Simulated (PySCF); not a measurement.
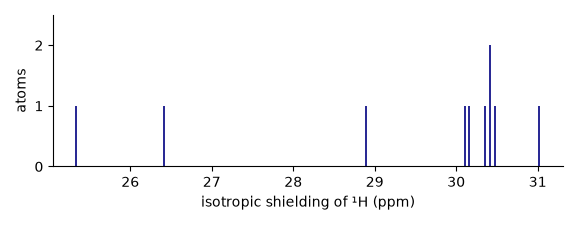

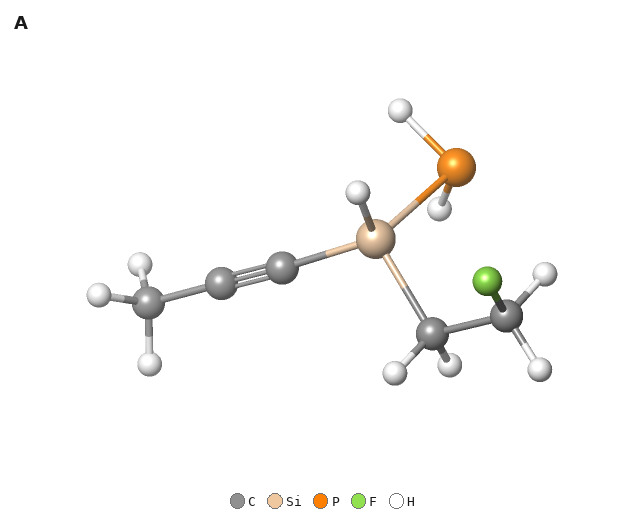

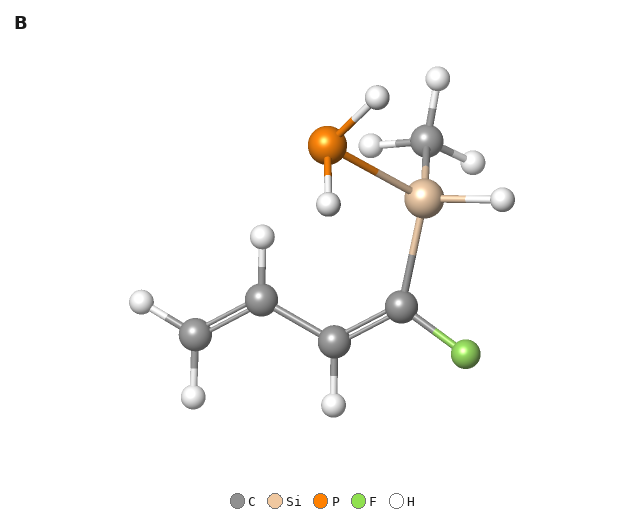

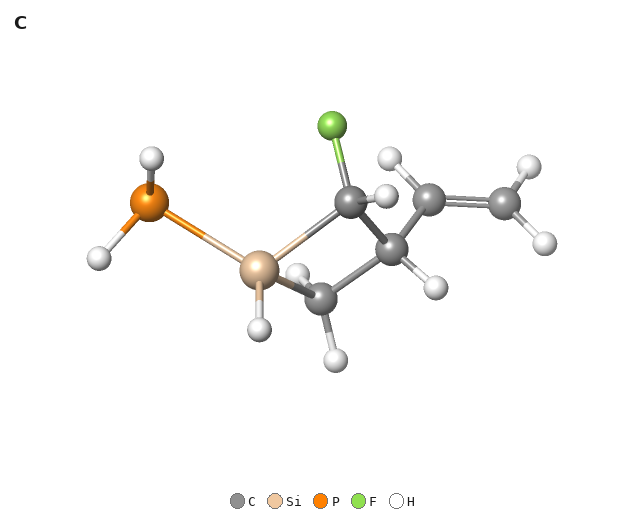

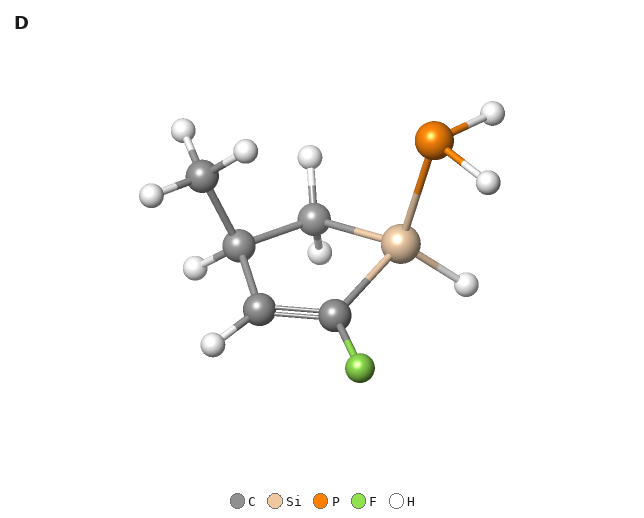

The sticks are computed shieldings of one of the molecules, for one fixed geometry (GFN2-xTB) with near-equal lines merged to their mean. Low shielding means a high chemical shift. Method: GIAO PBE0/pcSseg-1 NMR shielding, non-relativistic, gas phase (PySCF 2.14.0).

**Which molecule gives this pattern?**

D, `C[C@@H]1C=C(F)[Si@H](P)C1`. Its 10 H atoms give lines at 25.34, 26.42, 28.89, 30.11, 30.15, 30.36, 30.42 (2 atoms), 30.48, 31.02 ppm.

The geometry is semi-empirical. Around P, Si such bond lengths and angles can be off by a tenth of an ångström or more and by several degrees, and values that hang on the shape move with them.

Run times: 4 timed runs behind this (PBE0/pcSseg-1 NMR shielding; inputs of 18 atoms) took 39 to 48 s of wall time each, on one thread of Arm Neoverse V1. The hosts were shared with other jobs.
